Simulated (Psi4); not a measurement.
**C4H8S2: single-point calculation**

- system: C4H8S2 (1,3-dithiane), multiplicity 3
- method: wB97X-V/6-31G*, UKS (Psi4 1.11)

The geometry is that of the parent species in another charge or spin state. The geometry comes from this level: PBE0-D4/def2-TZVP.

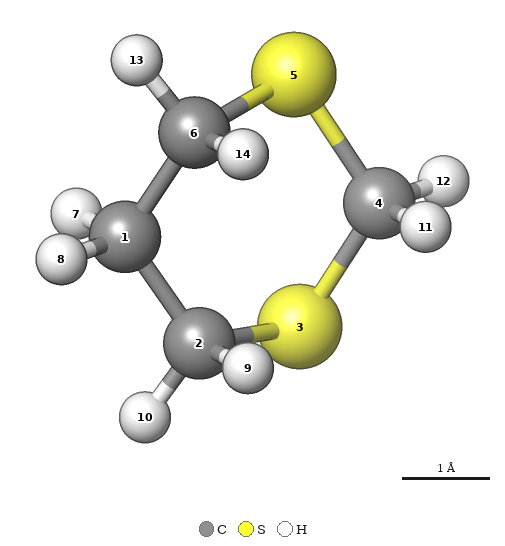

*The structure (ball-and-stick view, seen at a tilt; atoms are numbered from 1 in the order of the input).*

### Input (c4h8s2.inp)
```
memory 2200 mb

molecule mol {
  0 3
  C      1.256860     0.040180    -0.196830
  C      0.416360     1.305280    -0.170760
  S     -1.126430     1.188800    -1.099580
  C     -1.858430    -0.204000    -0.228720
  S     -0.906090    -1.728350    -0.288060
  C      0.600660    -1.134640     0.508000
  H      1.481600    -0.230780    -1.231840
  H      2.209460     0.251520     0.304210
  H      0.189930     1.594840     0.861300
  H      0.957770     2.135640    -0.628470
  H     -2.054570     0.070550     0.811470
  H     -2.814020    -0.410640    -0.712050
  H      1.269940    -1.997210     0.521250
  H      0.376950    -0.881190     1.550100
  symmetry c1
  no_reorient
  no_com
}

set {
  reference uks
  puream true
  e_convergence 1e-09
  d_convergence 1e-08
  scf_type pk
  dft_radial_points 99
  dft_spherical_points 590
  maxiter 100
}

E, wfn = energy('wb97x-v/6-31G*', return_wfn=True)
```

Run on 1 thread of Intel Xeon @ 2.50GHz (Skylake/Cascade Lake), 176 GiB of memory available, shared host.

Launch command:
```bash
psi4 -i c4h8s2.inp -o c4h8s2.out -n 1
```

### Output
```
Psi4 1.11 release

   => Loading Basis Set <=

    Name: 6-31G*
    Role: ORBITAL
    Keyword: BASIS

         ---------------------------------------------------------
                                   SCF
                              UKS Reference
                        1 Threads,   2098 MiB Core
         ---------------------------------------------------------

  ==> Geometry <==

    Molecular point group: c1
    Full point group: C1

    Geometry (in Angstrom), charge = 0, multiplicity = 3:

       Center              X                  Y                   Z               Mass
    ------------   -----------------  -----------------  -----------------  -----------------
         C            1.256860000000     0.040180000000    -0.196830000000    12.000000000000
         C            0.416360000000     1.305280000000    -0.170760000000    12.000000000000
         S           -1.126430000000     1.188800000000    -1.099580000000    31.972071174400
         C           -1.858430000000    -0.204000000000    -0.228720000000    12.000000000000
         S           -0.906090000000    -1.728350000000    -0.288060000000    31.972071174400
         C            0.600660000000    -1.134640000000     0.508000000000    12.000000000000
         H            1.481600000000    -0.230780000000    -1.231840000000     1.007825032230
         H            2.209460000000     0.251520000000     0.304210000000     1.007825032230
         H            0.189930000000     1.594840000000     0.861300000000     1.007825032230
         H            0.957770000000     2.135640000000    -0.628470000000     1.007825032230
         H           -2.054570000000     0.070550000000     0.811470000000     1.007825032230
         H           -2.814020000000    -0.410640000000    -0.712050000000     1.007825032230
         H            1.269940000000    -1.997210000000     0.521250000000     1.007825032230
         H            0.376950000000    -0.881190000000     1.550100000000     1.007825032230

  Running in c1 symmetry.

  Rotational constants: A =      0.08477  B =      0.07656  C =      0.04482 [cm^-1]
  Rotational constants: A =   2541.20401  B =   2295.23553  C =   1343.80099 [MHz]
  Nuclear repulsion =  379.740440734128413

  Charge       = 0
  Multiplicity = 3
  Electrons    = 64
  Nalpha       = 33
  Nbeta        = 31

  ==> Algorithm <==

  SCF Algorithm Type is PK.
  DIIS enabled.
  MOM disabled.
  Fractional occupation disabled.
  Guess Type is SAD.
  Energy threshold   = 1.00e-09
  Density threshold  = 1.00e-08
  Integral threshold = 1.00e-12

  ==> Primary Basis <==

  Basis Set: 6-31G*
    Blend: 6-31G*
    Number of shells: 56
    Number of basis functions: 108
    Number of Cartesian functions: 114
    Spherical Harmonics?: true
    Max angular momentum: 2

  ==> DFT Potential <==

   => LibXC <=

    Version 7.1.2

   => Composite Functional: WB97X-V <=

    wB97X-V Hyb-GGA Exchange-Correlation Functional

    Deriv               =              1
    GGA                 =           TRUE
    Meta                =          FALSE

    Exchange Hybrid     =           TRUE
    MP2 Hybrid          =          FALSE

   => Exchange-Correlation Functionals <=

    1.0000   wB97X-V range-separated functional

   => Exact (HF) Exchange <=

    0.8330            HF,LR [omega = 0.3000]
    0.1670               HF

   => LibXC Density Thresholds  <==

    XC_HYB_GGA_XC_WB97X_V:  1.00E-14

   => VV10 Non-Local Parameters <=

    VV10 B              =     6.0000E+00
    VV10 C              =     1.0000E-02

   => Molecular Quadrature <=

    Radial Scheme          =       TREUTLER
    Pruning Scheme         =           NONE
    Nuclear Scheme         =       TREUTLER

    Blocking Scheme        =         OCTREE
    BS radius alpha        =              1
    Pruning alpha          =              1
    Radial Points          =             99
    Spherical Points       =            590
    Total Points           =         752922
    Total Blocks           =           5260
    Max Points             =            256
    Max Functions          =            106
    Weights Tolerance      =       1.00E-15

  ==> Integral Setup <==

  Using in-core PK algorithm.
   Calculation information:
      Number of atoms:                  14
      Number of AO shells:              56
      Number of primitives:            146
      Number of atomic orbitals:       114
      Number of basis functions:       108

      Integral cutoff                 1.00e-12
      Number of threads:                 1

  Performing in-core PK
  Using 51976323 doubles for integral storage.
  We computed 1163605 shell quartets total.
  Whereas there are 1274406 unique shell quartets.

  Computing range-separated integrals for PK
  We computed 1163605 wK shell quartets total.
  Whereas there are 1274406 wK unique shell quartets.

  ==> DiskJK: Disk-Based J/K Matrices <==

    J tasked:                  Yes
    K tasked:                  Yes
    wK tasked:                 Yes
    Omega:               3.000E-01
    Memory [MiB]:             1037
    Schwarz Cutoff:          1E-12

  Cached 25.0% of DFT collocation blocks in 0.466 [GiB].

  Minimum eigenvalue in the overlap matrix is 5.7915574160E-03.
  Reciprocal condition number of the overlap matrix is 1.0121510563E-03.
    Using symmetric orthogonalization.

  ==> Pre-Iterations <==

  SCF Guess: Superposition of Atomic Densities via on-the-fly atomic UHF (no occupation information).

   -------------------------
    Irrep   Nso     Nmo
   -------------------------
     A        108     108
   -------------------------
    Total     108     108
   -------------------------

  ==> Iterations <==

                        Total Energy        Delta E     RMS |[F,P]|

   @UKS iter SAD:  -953.08969440727537   -9.53090e+02   0.00000e+00
   @UKS iter   1:  -953.08933263487324    3.61772e-04   4.21173e-03 ADIIS/DIIS
   @UKS iter   2:  -953.16358206826715   -7.42494e-02   2.96028e-03 ADIIS/DIIS
   @UKS iter   3:  -953.21460866779728   -5.10266e-02   4.73874e-04 ADIIS/DIIS
   @UKS iter   4:  -953.21665358812675   -2.04492e-03   1.16387e-04 ADIIS/DIIS
   @UKS iter   5:  -953.21703919103470   -3.85603e-04   4.51670e-05 DIIS
   @UKS iter   6:  -953.21715177742396   -1.12586e-04   2.84071e-05 DIIS
   @UKS iter   7:  -953.21721006642736   -5.82890e-05   1.47580e-05 DIIS
   @UKS iter   8:  -953.21723189447209   -2.18280e-05   6.68410e-06 DIIS
   @UKS iter   9:  -953.21723579932825   -3.90486e-06   2.97356e-06 DIIS
   @UKS iter  10:  -953.21723627172651   -4.72398e-07   8.77138e-07 DIIS
   @UKS iter  11:  -953.21723630366478   -3.19383e-08   3.36414e-07 DIIS
   @UKS iter  12:  -953.21723630598717   -2.32239e-09   2.10581e-07 DIIS
   @UKS iter  13:  -953.21723630656709   -5.79917e-10   6.79043e-08 DIIS
   @UKS iter  14:  -953.21723630672886   -1.61776e-10   5.01781e-08 DIIS
   @UKS iter  15:  -953.21723630683289   -1.04023e-10   3.70513e-08 DIIS
   @UKS iter  16:  -953.21723630691815   -8.52651e-11   4.03206e-08 DIIS
   @UKS iter  17:  -953.21723630679685    1.21304e-10   3.62466e-08 DIIS
   @UKS iter  18:  -953.21723630653537    2.61480e-10   2.05940e-08 DIIS
   @UKS iter  19:  -953.21723630647421    6.11635e-11   1.02891e-08 DIIS
   @UKS iter  20:  -953.21723630647182    2.38742e-12   5.13996e-09 DIIS
  Energy and wave function converged.

  ==> Post-Iterations <==

   Electrons on quadrature grid:
      Nalpha   =   32.9999971602 ; deviation = -2.840e-06
      Nbeta    =   30.9999973565 ; deviation = -2.643e-06
      Ntotal   =   63.9999945167 ; deviation = -5.483e-06

   @Spin Contamination Metric:   1.171777191E-02
   @S^2 Expected:                2.000000000E+00
   @S^2 Observed:                2.011717772E+00
   @S   Expected:                1.000000000E+00
   @S   Observed:                1.000000000E+00

    Orbital Energies [Eh]
    ---------------------

    Alpha Occupied:

       1A    -88.884123     2A    -88.884118     3A    -10.311824
       4A    -10.311796     5A    -10.299955     6A    -10.292791
       7A     -8.060950     8A     -8.060943     9A     -6.017579
      10A     -6.017548    11A     -6.014118    12A     -6.014102
      13A     -6.010943    14A     -6.010936    15A     -1.001748
      16A     -0.919322    17A     -0.913988    18A     -0.771772
      19A     -0.770338    20A     -0.692601    21A     -0.606239
      22A     -0.577612    23A     -0.555808    24A     -0.552720
      25A     -0.527966    26A     -0.501012    27A     -0.486531
      28A     -0.470807    29A     -0.421472    30A     -0.419706
      31A     -0.359799    32A     -0.355396    33A     -0.108868

    Alpha Virtual:

      34A      0.117407    35A      0.160716    36A      0.167699
      37A      0.178592    38A      0.194887    39A      0.224261
      40A      0.238659    41A      0.239399    42A      0.249243
      43A      0.260654    44A      0.267372    45A      0.307230
      46A      0.331110    47A      0.430142    48A      0.444010
      49A      0.463787    50A      0.476318    51A      0.483881
      52A      0.495276    53A      0.516960    54A      0.546214
      55A      0.556959    56A      0.608398    57A      0.626391
      58A      0.638062    59A      0.704767    60A      0.711060
      61A      0.732044    62A      0.766584    63A      0.772330
      64A      0.798891    65A      0.841436    66A      0.919173
      67A      0.945427    68A      0.962507    69A      0.973829
      70A      0.977460    71A      0.980355    72A      0.985020
      73A      1.003576    74A      1.012982    75A      1.029969
      76A      1.050969    77A      1.062694    78A      1.083223
      79A      1.093718    80A      1.128620    81A      1.142990
      82A      1.155968    83A      1.191295    84A      1.210475
      85A      1.296017    86A      1.443574    87A      1.597573
      88A      1.629547    89A      1.643098    90A      1.773795
      91A      1.796340    92A      1.886169    93A      1.891323
      94A      2.001353    95A      2.020968    96A      2.062680
      97A      2.129216    98A      2.239557    99A      2.266214
     100A      2.267204   101A      2.346267   102A      2.360983
     103A      2.388297   104A      2.435535   105A      2.458257
     106A      2.504592   107A      2.675700   108A      2.785637

    Beta Occupied:

       1A    -88.880232     2A    -88.880228     3A    -10.311147
       4A    -10.311117     5A    -10.299164     6A    -10.285880
       7A     -8.057268     8A     -8.057261     9A     -6.010958
      10A     -6.010955    11A     -6.008457    12A     -6.008420
      13A     -6.005465    14A     -6.005461    15A     -0.989127
      16A     -0.902000    17A     -0.901388    18A     -0.758969
      19A     -0.752645    20A     -0.682659    21A     -0.601509
      22A     -0.569976    23A     -0.548643    24A     -0.538380
      25A     -0.509290    26A     -0.478487    27A     -0.467987
      28A     -0.462779    29A     -0.408347    30A     -0.402051
      31A     -0.298492

    Beta Virtual:

      32A     -0.096885    33A      0.124850    34A      0.148832
      35A      0.167695    36A      0.174787    37A      0.199076
      38A      0.199751    39A      0.227199    40A      0.243009
      41A      0.243746    42A      0.252587    43A      0.263864
      44A      0.274595    45A      0.312367    46A      0.338387
      47A      0.440994    48A      0.457436    49A      0.472467
      50A      0.489931    51A      0.495499    52A      0.511424
      53A      0.526333    54A      0.563257    55A      0.565639
      56A      0.617003    57A      0.637779    58A      0.654986
      59A      0.710106    60A      0.717790    61A      0.743701
      62A      0.780244    63A      0.786070    64A      0.803534
      65A      0.851291    66A      0.928110    67A      0.957560
      68A      0.968577    69A      0.980149    70A      0.984804
      71A      0.995463    72A      1.006418    73A      1.018430
      74A      1.022112    75A      1.040215    76A      1.055166
      77A      1.078183    78A      1.093589    79A      1.119180
      80A      1.142015    81A      1.148414    82A      1.174033
      83A      1.207496    84A      1.217148    85A      1.302983
      86A      1.450397    87A      1.601477    88A      1.632135
      89A      1.646736    90A      1.777780    91A      1.800654
      92A      1.898638    93A      1.902825    94A      2.003929
      95A      2.024100    96A      2.064928    97A      2.132635
      98A      2.243762    99A      2.270253   100A      2.278805
     101A      2.352645   102A      2.366444   103A      2.402541
     104A      2.437392   105A      2.461077   106A      2.506495
     107A      2.678629   108A      2.788297

    Final Occupation by Irrep:
              A
    DOCC [    31 ]
    SOCC [     2 ]
    NA   [    33 ]
    NB   [    31 ]

  @UKS Final Energy:  -953.21723630647182

   => Energetics <=

    Nuclear Repulsion Energy =            379.7404407341284127
    One-Electron Energy =               -2064.8440223166148826
    Two-Electron Energy =                 787.1725431588445190
    DFT Exchange-Correlation Energy =     -55.5341810499627329
    Empirical Dispersion Energy =           0.0000000000000000
    VV10 Nonlocal Energy =                  0.2479831671327980
    Total Energy =                       -953.2172363064718184

  UHF NO Occupations:
  HONO-2 :   31  A 1.9976059
  HONO-1 :   32  A 1.0000000
  HONO-0 :   33  A 1.0000000
  LUNO+0 :   34  A 0.0023941
  LUNO+1 :   35  A 0.0020424
  LUNO+2 :   36  A 0.0006563
  LUNO+3 :   37  A 0.0003283

Computation Completed

Properties will be evaluated at   0.000000,   0.000000,   0.000000 [a0]

Properties computed using the SCF density matrix

 Multipole Moments:

 ------------------------------------------------------------------------------------
     Multipole            Electronic (a.u.)      Nuclear  (a.u.)        Total (a.u.)
 ------------------------------------------------------------------------------------

 L = 1.  Multiply by 2.5417464519 to convert [e a0] to [Debye]
 Dipole X            :         54.3644255          -53.6881775            0.6762480
 Dipole Y            :         15.5217487          -15.2295863            0.2921624
 Dipole Z            :         41.0348358          -40.1682642            0.8665716
 Magnitude           :                                                    1.1373727

 ------------------------------------------------------------------------------------

	total time  =       1024 seconds =      17.07 minutes

    Psi4 run time: 0:17:03.29
```

### Key numbers

- outcome: converged
- total energy: −953.217236 hartree
- basis functions: 108
- ⟨S²⟩: 2.012
- dipole moment: 2.89 D
- wall time: 17 min
- peak memory: 1.2 GiB
